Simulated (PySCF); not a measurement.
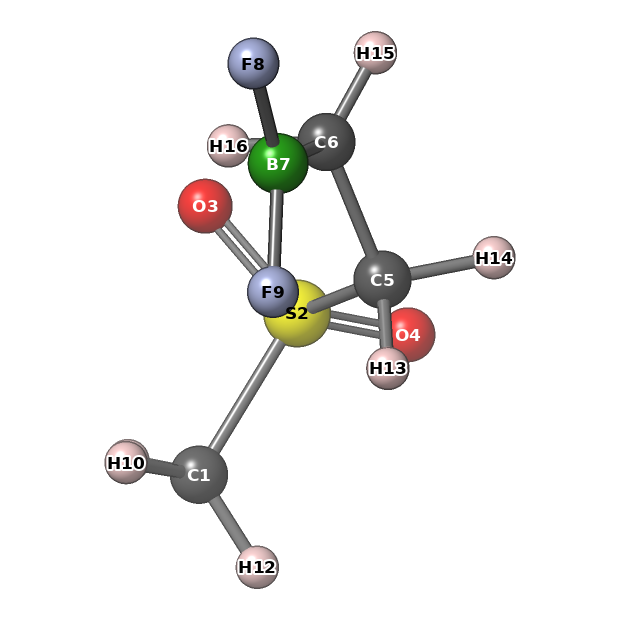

C6 lies behind B7. The molecule seen a little off the B7–C6 bond, B7 in front. Depth is shown by fading: the farther an atom, the more it takes the colour of the background. Geometry: a frame of a GFN2-xTB molecular-dynamics simulation, not a minimum.

What is the torsion angle F8–B7–C6–C5? The sign is positive where the front bond must turn clockwise to cover the back bond.

Answer. 164°, antiperiplanar (anti).

The PBE0/pcSseg-1 NMR shielding run behind this (16 atoms in its input) took 24 s (wall time) on one thread of Arm Neoverse V2, with a peak memory of 0.89 GiB. The host was shared with other jobs.
